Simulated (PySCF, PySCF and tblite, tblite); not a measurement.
# C₅H₈S: a path driven as rotation about a bond, and NMR exchange, part 2 of 2

PySCF and tblite. Atoms count from 0.

## 9. Kinetics and line shapes

Job settings and geometry (Å):

```
{"job": {"smiles": "C=C(C)C(C)=S", "charge": 0, "mult": 1, "motion": "rotation", "what": "diene or enone", "atoms": [1, 3], "drives": [{"terms": [["t", [0, 1, 3, 4], 0.25], ["t", [0, 1, 3, 5], 0.25], ["t", [2, 1, 3, 4], 0.25], ["t", [2, 1, 3, 5], 0.25]], "by": 180, "n": 12}], "study": "path", "level": {"kind": "nmr", "xc": "B3LYP", "basis": "pcSseg-1", "solvent": "tetrahydrofuran"}, "fields": [80, 300, 600], "first": 2, "seed": 211, "kind": "path"}, "charge": 0, "multiplicity": 1}
C     -0.501430     1.444681     0.176522
C     -0.535108     0.116667     0.015475
C     -1.837731    -0.618843    -0.066682
C      0.679303    -0.677862    -0.087724
C      2.014190    -0.012063    -0.013678
S      0.606101    -2.302344    -0.284986
H     -1.411600     2.015373     0.251468
H      0.413016     2.006982     0.238765
H     -1.908883    -1.147523    -1.015699
H     -2.676096     0.065724     0.023706
H     -1.896931    -1.363536     0.725190
H      2.802551    -0.754587    -0.106983
H      2.130065     0.507766     0.937191
H      2.121875     0.719092    -0.814729
```

The log of the run:

```text
stationary points (kcal/mol above the start)
  n  kind          group   xTB      DFT    lowest mode
  0  minimum      Cs       0.00     0.00      45.1
  1  saddle       C1       4.02     4.23     -58.7
  2  minimum      Cs       0.24     2.42      28.6

GFN2-xTB energies: T/K, barrier G, reaction G (kcal/mol), k forward, k back (1/s)
 150.00     3.52     0.20   4.64e+07      9e+07
 200.00     3.53     0.19   1.15e+09   1.85e+09
 250.00     3.56     0.19    8.1e+09   1.18e+10
 298.15     3.59     0.18    2.9e+10   3.94e+10
 350.00     3.64     0.18    7.8e+10   1.01e+11
 400.00     3.69     0.18    1.6e+11      2e+11
 500.00     3.83     0.18    4.4e+11   5.28e+11

B3LYP/pcSseg-1 + D3(BJ), IEF-PCM tetrahydrofuran energies: T/K, barrier G, reaction G (kcal/mol), k forward, k back (1/s)
 150.00     3.73     2.38   2.31e+07   6.75e+10
 200.00     3.74     2.37   6.81e+08   2.66e+11
 250.00     3.76     2.37   5.33e+09   6.24e+11
 298.15     3.80     2.36   2.04e+10    1.1e+12
 350.00     3.85     2.36   5.79e+10   1.73e+12
 400.00     3.90     2.36   1.23e+11    2.4e+12
 500.00     4.04     2.36   3.57e+11   3.85e+12
```

Barriers by level (kcal/mol; entropies in cal/(mol K)). Zero-point and thermal terms come from xTB in every row. ΔG‡ leaves symmetry out; the rate counts equivalent paths (a factor of 2); effective ΔG‡, where given, is the barrier that would give that rate by Eyring's equation alone:

| level | ΔE‡ | with zero-point | ΔH‡ | ΔS‡ | ΔG‡ (298 K) | ΔE of reaction | k at 298 K (1/s) | effective ΔG‡ |
| --- | --- | --- | --- | --- | --- | --- | --- | --- |
| GFN2-xTB | 4.02 | 3.49 | 3.24 | -1.2 | 3.59 | 0.24 | 2.9e+10 | 3.18 |
| B3LYP/pcSseg-1 + D3(BJ), IEF-PCM tetrahydrofuran | 4.23 | 3.70 | 3.45 | -1.2 | 3.80 | 2.42 | 2e+10 | 3.39 |

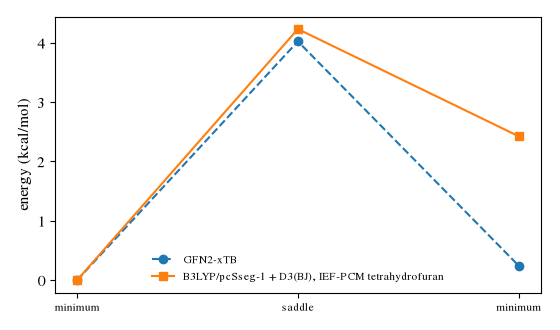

The xTB stationary points, at both levels.

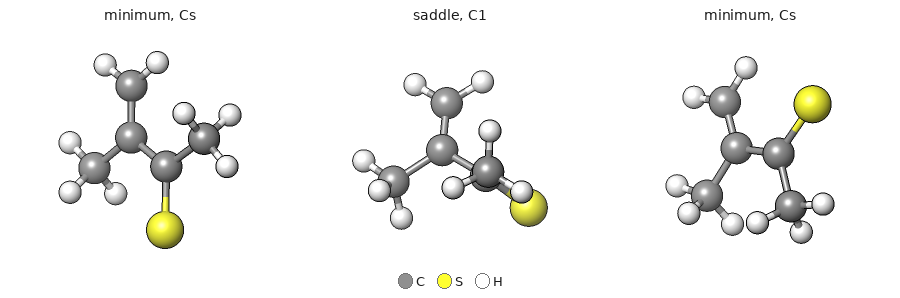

The stationary points in order.

Sites that the driver pairs across this motion, and where their lines would merge (no couplings; faster rotations, inversion at nitrogen or exchange between molecules can average them sooner):

| nucleus | sites: shielding (ppm) | proton frequency (MHz) | spread (Hz) | coalescence (K) | lines at 298 K |
| --- | --- | --- | --- | --- | --- |
| 13C | C0: 51.2; C0 (end): 42.1 | 600 | 1381 | not given | – |
| 13C | C2: 154.6; C2 (end): 159.4 | 600 | 716 | not given | – |
| 13C | C4: 142.1; C4 (end): 137.9 | 600 | 630 | not given | – |
| 1H | H6: 25.36; H6 (end): 26.26 | 600 | 536 | not given | – |
| 13C | C1: 26.1; C1 (end): 28.9 | 600 | 426 | not given | – |
| 1H | H7: 25.37; H7 (end): 24.74 | 600 | 378 | not given | – |
| 1H | H11, H12, H13: 28.47; H11, H12, H13 (end): 28.64 | 600 | 101 | not given | – |
| 13C | C3: -82.5; C3 (end): -83.1 | 600 | 100 | not given | – |

A dash: the driver gave no coalescence for this row (it judged the minor form too scarce).

Rows that set an atom against itself at the end compare its shielding in the two forms.

## 10. Nudged elastic band, band settings drawn wide

Job settings and geometry (Å):

```
{"job": {"images": 11, "spring": 1.0, "start": "idpp", "climb": true, "fmax": 0.03, "method": "GFN1-xTB", "steps": 200, "xc": "GFN1-xTB", "basis": "xTB", "kind": "neb"}, "charge": 0, "multiplicity": 1}
C     -0.501430     1.444681     0.176522
C     -0.535108     0.116667     0.015475
C     -1.837731    -0.618843    -0.066682
C      0.679303    -0.677862    -0.087724
C      2.014190    -0.012063    -0.013678
S      0.606101    -2.302344    -0.284986
H     -1.411600     2.015373     0.251468
H      0.413016     2.006982     0.238765
H     -1.908883    -1.147523    -1.015699
H     -2.676096     0.065724     0.023706
H     -1.896931    -1.363536     0.725190
H      2.802551    -0.754587    -0.106983
H      2.130065     0.507766     0.937191
H      2.121875     0.719092    -0.814729
```

The log of the run:

```text
image   E - E0 / eV
  0       0.0000
  1      -0.0008
  2       0.0264
  3       0.0804
  4       0.1509
  5       0.1921
  6       0.1759
  7       0.1148
  8       0.0508
  9       0.0219
 10       0.0277
```

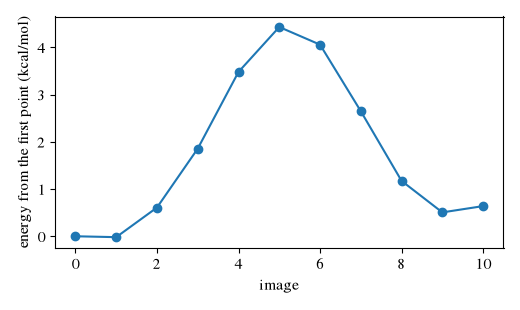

Energy along the band.

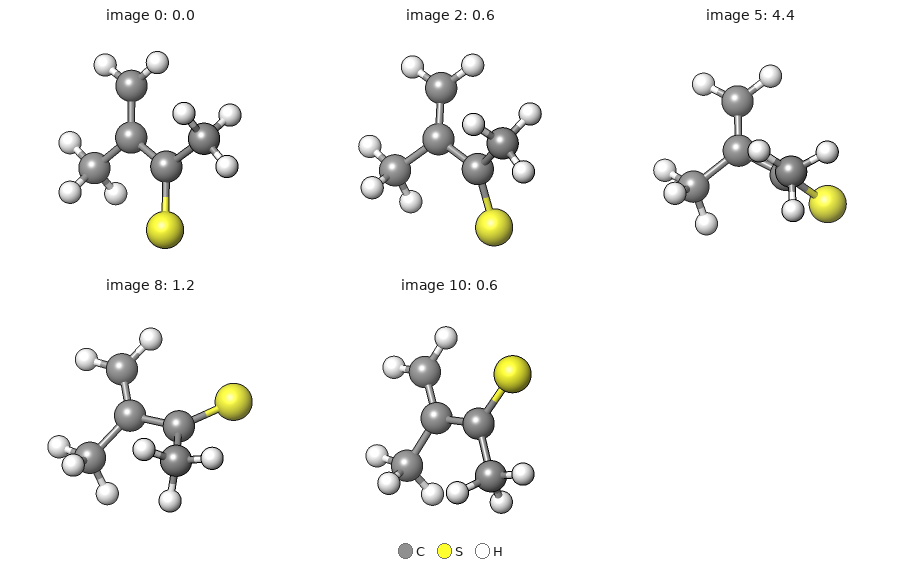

Images along the band, with energies in kcal/mol.

## 11. Shieldings, start: B3LYP/pcSseg-1 in chloroform

Changed since step 10:

```diff
@@ -1,2 +1,2 @@
-{"job": {"images": 11, "spring": 1.0, "start": "idpp", "climb": true, "fmax": 0.03, "method": "GFN1-xTB", "steps": 200, "xc": "GFN1-xTB", "basis": "xTB", "kind": "neb"}, "charge": 0, "multiplicity": 1}
+{"job": {"kind": "nmr", "xc": "B3LYP", "basis": "pcSseg-1", "solvent": "chloroform", "pop": false}, "charge": 0, "multiplicity": 1}
 C     -0.501430     1.444681     0.176522
```

The log of the run:

```text
coarse grid: 12016 points
cycle   1  E = -593.3978667114  dE =  6.105e-01  |g| = 4.234e-01  |ddm| = 3.537e+00
cycle   2  E = -593.3803524543  dE =  1.751e-02  |g| = 5.214e-01  |ddm| = 8.994e-01
cycle   3  E = -593.4434830487  dE = -6.313e-02  |g| = 1.210e-01  |ddm| = 4.945e-01
cycle   4  E = -593.4470462406  dE = -3.563e-03  |g| = 3.857e-02  |ddm| = 1.685e-01
cycle   5  E = -593.4474514168  dE = -4.052e-04  |g| = 9.082e-03  |ddm| = 5.729e-02
cycle   6  E = -593.4474731849  dE = -2.177e-05  |g| = 1.877e-03  |ddm| = 1.161e-02
cycle   7  E = -593.4474737866  dE = -6.017e-07  |g| = 8.005e-04  |ddm| = 1.976e-03
final grid: 110768 points
cycle   8  E = -593.4950705530  dE = -3.747e-05  |g| = 6.333e-03  |ddm| = 4.038e-02
cycle   9  E = -593.4950609578  dE =  9.595e-06  |g| = 8.513e-03  |ddm| = 1.331e-02
cycle  10  E = -593.4950799524  dE = -1.899e-05  |g| = 1.836e-03  |ddm| = 9.635e-03
cycle  11  E = -593.4950808772  dE = -9.248e-07  |g| = 2.097e-04  |ddm| = 2.107e-03
cycle  12  E = -593.4950808831  dE = -5.918e-09  |g| = 1.431e-04  |ddm| = 3.134e-04
cycle  13  E = -593.4950808882  dE = -5.084e-09  |g| = 4.008e-05  |ddm| = 1.804e-04
cycle  14  E = -593.4950808886  dE = -4.086e-10  |g| = 9.053e-06  |ddm| = 4.362e-05
converged SCF energy = -593.4950808886

GIAO shielding tensors (ppm)
atom      isotropic    diamagn.    paramagn.     s11        s22        s33       span
  0 C       52.288     255.645    -203.357    -50.767     58.357    149.274    200.041
  1 C       26.072     260.006    -233.935    -87.567     18.091    147.691    235.258
  2 C      154.532     245.481     -90.949    140.678    152.583    170.335     29.657
  3 C      -81.979     258.809    -340.788   -244.615   -138.087    136.765    381.379
  4 C      142.260     247.769    -105.509    123.538    124.261    178.980     55.442
  5 S     -518.093    1058.855   -1576.948  -1834.628   -304.166    584.514   2419.142
  6 H       25.428      30.984      -5.556     23.022     24.141     29.121      6.099
  7 H       25.441      32.892      -7.451     23.956     23.967     28.401      4.445
  8 H       29.419      29.421      -0.002     25.321     28.894     34.041      8.720
  9 H       29.974      29.513       0.461     25.800     29.427     34.694      8.894
 10 H       29.413      29.433      -0.020     25.297     28.920     34.024      8.727
 11 H       28.581      29.392      -0.811     24.518     29.681     31.545      7.026
 12 H       28.437      30.037      -1.600     24.701     28.497     32.113      7.412
 13 H       28.439      30.028      -1.589     24.707     28.491     32.117      7.410
```

Wall time 16 s (1 thread of Intel Xeon Platinum 8488C, shared host); peak memory 0.84 GiB.

Key values: HOMO -6.12 eV, LUMO -2.68 eV; dipole 3.85 D.

## 12. Single-point energy, saddle of leg 1: B3LYP/pcSseg-1 in chloroform

Job settings and geometry (Å):

```
{"job": {"kind": "sp", "xc": "B3LYP", "basis": "pcSseg-1", "solvent": "chloroform", "pop": false}, "charge": 0, "multiplicity": 1}
C     -0.720131     1.567563    -0.584154
C     -0.514857     0.304058    -0.248079
C     -1.512566    -0.530874     0.499294
C      0.729917    -0.401571    -0.616754
C      1.809915    -0.449413     0.406661
S      0.884089    -1.103467    -2.073994
H     -1.631974     2.078426    -0.326355
H      0.012496     2.134002    -1.133336
H     -1.771735    -1.409712    -0.090172
H     -2.413873     0.041725     0.699342
H     -1.092828    -0.873980     1.444503
H      2.675084    -0.990354     0.032109
H      1.445128    -0.932948     1.313762
H      2.101336     0.566546     0.677173
```

The log of the run:

```text
coarse grid: 12016 points
cycle   1  E = -593.3858625545  dE =  6.111e-01  |g| = 4.507e-01  |ddm| = 3.447e+00
cycle   2  E = -593.3527384859  dE =  3.312e-02  |g| = 5.999e-01  |ddm| = 9.282e-01
cycle   3  E = -593.4340309850  dE = -8.129e-02  |g| = 1.574e-01  |ddm| = 5.636e-01
cycle   4  E = -593.4404681924  dE = -6.437e-03  |g| = 3.900e-02  |ddm| = 1.952e-01
cycle   5  E = -593.4408781469  dE = -4.100e-04  |g| = 9.376e-03  |ddm| = 5.129e-02
cycle   6  E = -593.4409017822  dE = -2.364e-05  |g| = 1.304e-03  |ddm| = 1.329e-02
cycle   7  E = -593.4409020455  dE = -2.633e-07  |g| = 3.321e-04  |ddm| = 1.512e-03
final grid: 110768 points
cycle   8  E = -593.4886305822  dE = -2.961e-05  |g| = 6.437e-03  |ddm| = 2.521e-02
cycle   9  E = -593.4886184387  dE =  1.214e-05  |g| = 9.123e-03  |ddm| = 1.369e-02
cycle  10  E = -593.4886400993  dE = -2.166e-05  |g| = 2.339e-03  |ddm| = 1.034e-02
cycle  11  E = -593.4886415000  dE = -1.401e-06  |g| = 2.246e-04  |ddm| = 2.236e-03
cycle  12  E = -593.4886415097  dE = -9.748e-09  |g| = 1.149e-04  |ddm| = 3.244e-04
cycle  13  E = -593.4886415127  dE = -3.002e-09  |g| = 3.633e-05  |ddm| = 1.215e-04
cycle  14  E = -593.4886415131  dE = -3.172e-10  |g| = 7.561e-06  |ddm| = 3.568e-05
converged SCF energy = -593.4886415131
```

Run time: 9.2 s. Hardware: 1 thread of Intel Xeon Platinum 8488C, shared host; peak memory 0.62 GiB.

In short: HOMO -6.18 eV, LUMO -2.22 eV; dipole 3.41 D.

## 13. Shieldings, end: B3LYP/pcSseg-1 in chloroform

Job settings and geometry (Å):

```
{"job": {"kind": "nmr", "xc": "B3LYP", "basis": "pcSseg-1", "solvent": "chloroform", "pop": false}, "charge": 0, "multiplicity": 1}
C     -1.112959     1.327814    -1.034306
C     -0.472761     0.420852    -0.287810
C     -1.208746    -0.390675     0.738246
C      0.956523     0.191752    -0.448738
C      1.614407    -0.853714     0.387125
S      1.863557     1.043426    -1.515277
H     -2.168370     1.507464    -0.926789
H     -0.590006     1.911239    -1.772556
H     -1.134564    -1.454093     0.516944
H     -2.259496    -0.114454     0.750713
H     -0.796502    -0.223433     1.732005
H      1.161019    -1.828680     0.206535
H      1.497345    -0.626413     1.446943
H      2.674260    -0.907630     0.152086
```

The log of the run:

```text
coarse grid: 12016 points
cycle   1  E = -593.3908263979  dE =  6.124e-01  |g| = 4.320e-01  |ddm| = 3.534e+00
cycle   2  E = -593.3676302295  dE =  2.320e-02  |g| = 5.517e-01  |ddm| = 9.531e-01
cycle   3  E = -593.4373333911  dE = -6.970e-02  |g| = 1.369e-01  |ddm| = 5.409e-01
cycle   4  E = -593.4420556134  dE = -4.722e-03  |g| = 3.897e-02  |ddm| = 1.883e-01
cycle   5  E = -593.4424634083  dE = -4.078e-04  |g| = 9.828e-03  |ddm| = 5.648e-02
cycle   6  E = -593.4424885844  dE = -2.518e-05  |g| = 1.797e-03  |ddm| = 1.297e-02
cycle   7  E = -593.4424891362  dE = -5.519e-07  |g| = 6.805e-04  |ddm| = 1.999e-03
final grid: 110768 points
cycle   8  E = -593.4911853092  dE = -4.470e-05  |g| = 6.399e-03  |ddm| = 3.279e-02
cycle   9  E = -593.4911757913  dE =  9.518e-06  |g| = 8.538e-03  |ddm| = 1.377e-02
cycle  10  E = -593.4911949356  dE = -1.914e-05  |g| = 1.919e-03  |ddm| = 1.012e-02
cycle  11  E = -593.4911959279  dE = -9.923e-07  |g| = 2.617e-04  |ddm| = 2.262e-03
cycle  12  E = -593.4911959398  dE = -1.191e-08  |g| = 1.425e-04  |ddm| = 3.624e-04
cycle  13  E = -593.4911959448  dE = -5.016e-09  |g| = 4.390e-05  |ddm| = 1.783e-04
cycle  14  E = -593.4911959453  dE = -4.720e-10  |g| = 1.062e-05  |ddm| = 4.450e-05
converged SCF energy = -593.4911959453

GIAO shielding tensors (ppm)
atom      isotropic    diamagn.    paramagn.     s11        s22        s33       span
  0 C       42.392     252.768    -210.376    -39.555     20.205    146.526    186.081
  1 C       29.336     259.210    -229.874    -83.398     22.209    149.197    232.594
  2 C      159.266     247.314     -88.049    146.822    152.897    178.079     31.256
  3 C      -82.373     257.700    -340.073   -254.657   -126.994    134.533    389.190
  4 C      138.143     247.608    -109.465    118.576    121.704    174.148     55.571
  5 S     -387.126    1058.610   -1445.737  -1482.996   -293.358    614.975   2097.970
  6 H       26.311      30.637      -4.326     25.096     25.323     28.516      3.420
  7 H       24.765      31.752      -6.987     21.391     23.587     29.318      7.927
  8 H       29.435      30.371      -0.936     25.743     28.533     34.027      8.284
  9 H       29.561      29.942      -0.382     25.362     28.976     34.344      8.982
 10 H       29.463      30.353      -0.890     25.797     28.512     34.081      8.284
 11 H       28.737      29.828      -1.090     24.936     29.272     32.005      7.069
 12 H       28.745      29.821      -1.076     24.911     29.318     32.006      7.095
 13 H       28.494      29.223      -0.729     24.551     29.548     31.383      6.833
```

It took 18 s on 1 thread of Intel Xeon Platinum 8488C, shared host; peak memory 0.84 GiB.

In short: HOMO -6.08 eV, LUMO -2.68 eV; dipole 4.03 D.

## 14. Second level: B3LYP/pcSseg-1 + D3(BJ), IEF-PCM chloroform

Job settings and geometry (Å):

```
{"job": {"smiles": "C=C(C)C(C)=S", "charge": 0, "mult": 1, "motion": "rotation", "what": "diene or enone", "atoms": [1, 3], "drives": [{"terms": [["t", [0, 1, 3, 4], 0.25], ["t", [0, 1, 3, 5], 0.25], ["t", [2, 1, 3, 4], 0.25], ["t", [2, 1, 3, 5], 0.25]], "by": 180, "n": 12}], "study": "path", "level": {"kind": "nmr", "xc": "B3LYP", "basis": "pcSseg-1", "solvent": "chloroform", "wide": true}, "fields": [80, 300, 600], "first": 2, "seed": 211, "kind": "pathvar"}, "charge": 0, "multiplicity": 1}
C     -0.501430     1.444681     0.176522
C     -0.535108     0.116667     0.015475
C     -1.837731    -0.618843    -0.066682
C      0.679303    -0.677862    -0.087724
C      2.014190    -0.012063    -0.013678
S      0.606101    -2.302344    -0.284986
H     -1.411600     2.015373     0.251468
H      0.413016     2.006982     0.238765
H     -1.908883    -1.147523    -1.015699
H     -2.676096     0.065724     0.023706
H     -1.896931    -1.363536     0.725190
H      2.802551    -0.754587    -0.106983
H      2.130065     0.507766     0.937191
H      2.121875     0.719092    -0.814729
```

The log of the run:

```text
stationary points (kcal/mol above the start)
  n  kind          group   xTB      DFT    lowest mode
  0  minimum      Cs       0.00     0.00      45.1
  1  saddle       C1       4.02     4.29     -58.7
  2  minimum      Cs       0.24     2.48      28.6

GFN2-xTB energies: T/K, barrier G, reaction G (kcal/mol), k forward, k back (1/s)
 150.00     3.52     0.20   4.64e+07      9e+07
 200.00     3.53     0.19   1.15e+09   1.85e+09
 250.00     3.56     0.19    8.1e+09   1.18e+10
 298.15     3.59     0.18    2.9e+10   3.94e+10
 350.00     3.64     0.18    7.8e+10   1.01e+11
 400.00     3.69     0.18    1.6e+11      2e+11
 500.00     3.83     0.18    4.4e+11   5.28e+11

B3LYP/pcSseg-1 + D3(BJ), IEF-PCM tetrahydrofuran energies: T/K, barrier G, reaction G (kcal/mol), k forward, k back (1/s)
 150.00     3.73     2.38   2.31e+07   6.75e+10
 200.00     3.74     2.37   6.81e+08   2.66e+11
 250.00     3.76     2.37   5.33e+09   6.24e+11
 298.15     3.80     2.36   2.04e+10    1.1e+12
 350.00     3.85     2.36   5.79e+10   1.73e+12
 400.00     3.90     2.36   1.23e+11    2.4e+12
 500.00     4.04     2.36   3.57e+11   3.85e+12

B3LYP/pcSseg-1 + D3(BJ), IEF-PCM chloroform energies: T/K, barrier G, reaction G (kcal/mol), k forward, k back (1/s)
 150.00     3.78     2.44   1.92e+07   6.79e+10
 200.00     3.80     2.43   5.93e+08   2.67e+11
 250.00     3.82     2.42   4.77e+09   6.27e+11
 298.15     3.85     2.42   1.86e+10   1.11e+12
 350.00     3.90     2.42   5.35e+10   1.73e+12
 400.00     3.96     2.42   1.15e+11    2.4e+12
 500.00     4.10     2.42   3.38e+11   3.85e+12
```

Barriers by level (kcal/mol; entropies in cal/(mol K)). Zero-point and thermal terms come from xTB in every row. ΔG‡ leaves symmetry out; the rate counts equivalent paths (a factor of 2); effective ΔG‡, where given, is the barrier that would give that rate by Eyring's equation alone:

| level | ΔE‡ | with zero-point | ΔH‡ | ΔS‡ | ΔG‡ (298 K) | ΔE of reaction | k at 298 K (1/s) | effective ΔG‡ |
| --- | --- | --- | --- | --- | --- | --- | --- | --- |
| GFN2-xTB | 4.02 | 3.49 | 3.24 | -1.2 | 3.59 | 0.24 | 2.9e+10 | 3.18 |
| B3LYP/pcSseg-1 + D3(BJ), IEF-PCM tetrahydrofuran | 4.23 | 3.70 | 3.45 | -1.2 | 3.80 | 2.42 | 2e+10 | 3.39 |
| B3LYP/pcSseg-1 + D3(BJ), IEF-PCM chloroform | 4.29 | 3.76 | 3.50 | -1.2 | 3.85 | 2.48 | 1.9e+10 | 3.44 |

## 15. Outcome

The summary covers parts 1 to 2.

```
                                                  quantity                             value
barrier (B3LYP/pcSseg-1 + D3(BJ), IEF-PCM tetrahydrofuran)  ΔE‡ 4.2, ΔG‡(298 K) 3.8 kcal/mol
                                        barrier (GFN2-xTB)                  ΔE‡ 4.0 kcal/mol
                                             rate at 298 K                         2e+10 s⁻¹
                                           end of the path       2.4 kcal/mol from the start
```

What this shows: DFT puts the top 4.2 kcal/mol above the start (xTB: 4.0); the rate from the DFT barrier is 2e+10 s⁻¹ at 298 K. An error of 1.4 kcal/mol changes that rate tenfold.
